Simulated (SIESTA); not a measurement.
System: Ta₃AsAu₂O₁₃, space group P1 (No. 1) (cell built by us, not taken from a database).

Structure:
```cif
data_structure
_symmetry_space_group_name_H-M 'P 1'
_symmetry_Int_Tables_number 1
_cell_length_a 5.8867
_cell_length_b 6.3100
_cell_length_c 7.9763
_cell_angle_alpha 73.429
_cell_angle_beta 76.581
_cell_angle_gamma 69.596
_cell_volume 263.24
loop_
_atom_site_label
_atom_site_type_symbol
_atom_site_fract_x
_atom_site_fract_y
_atom_site_fract_z
_atom_site_occupancy
Ta1 Ta 0.39605 0.05000 0.58683 1
Ta2 Ta 0.95891 0.61806 0.76348 1
Ta3 Ta 0.06984 0.27356 0.18903 1
As1 As 0.07072 0.88917 0.02743 1
Au1 Au 0.21939 0.67567 0.38144 1
Au2 Au 0.68925 0.45927 0.56874 1
O1 O 0.16689 0.59518 0.16534 1
O2 O 0.86104 0.11514 0.11677 1
O3 O 0.26950 0.96377 0.83676 1
O4 O 0.87527 0.82792 0.92000 1
O5 O 0.70329 0.78261 0.54686 1
O6 O 0.17528 0.40817 0.59350 1
O7 O 0.27798 0.92640 0.17203 1
O8 O 0.64612 0.14878 0.61595 1
O9 O 0.14281 0.39538 0.93941 1
O10 O 0.30048 0.17203 0.35732 1
O11 O 0.19051 0.80386 0.59347 1
O12 O 0.70787 0.47140 0.81379 1
O13 O 0.77878 0.42364 0.31185 1
```

How it was computed, with SIESTA 5.4.2: DFT in numerical atomic orbitals with pseudopotentials, no spin polarisation; energies at scaled volumes of the given cell, shape and fractions fixed, counted from the fit's minimum, third-order Birch-Murnaghan fit. Level: PBE.

```json
{"setting": "k mesh", "value": "5×5×4"}
{"setting": "occupations", "value": "Fermi–Dirac"}
{"setting": "smearing width", "value": "0.05 eV"}
{"setting": "potentials", "value": "PseudoDojo 0.4 standard, converted to PSML, two zetas on semicore shells"}
{"setting": "program settings", "value": "basis DZP, mesh cutoff 800 Ry"}
```

Describe the result: the energy and pressure against volume. The volume takes the values 13.02, 13.30, 13.58, 13.85, 14.13, 14.41, 14.69 Å³/atom.

A third-order Birch–Murnaghan fit gives V0 = 14.19 Å³/atom, B0 = 173 GPa and B′ = 4.5. The energy is 60.23 meV/atom at volume 13.02 Å³/atom and 8.92 meV/atom at 14.69 Å³/atom; the lowest computed point is at volume 14.13 Å³/atom (0.11 meV/atom). The pressure falls from 17.98 GPa at volume 13.02 Å³/atom to −5.53 GPa at 14.69 Å³/atom, and changes sign near 14.19 Å³/atom.

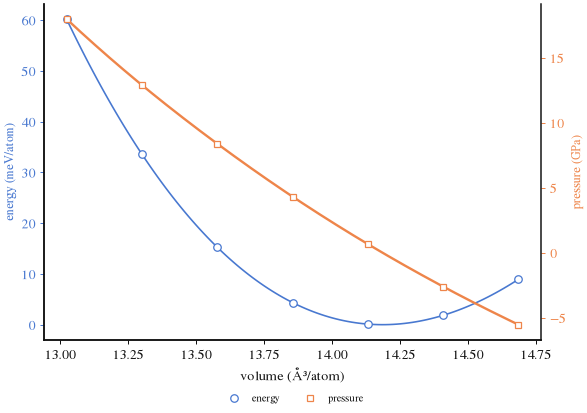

Note: mulliken charges of long orbitals; short basis over semicore shells; spin-orbit coupling left out, heavy elements; shape and atomic fractions are frozen while scaling, which makes layered, chain and framework solids too stiff.

Time and hardware: the PBE equation of state behind this (19 atoms in its input) needed 9.2 min on 4 threads of Intel Xeon 6975P-C (Granite Rapids). The host was shared with other jobs.
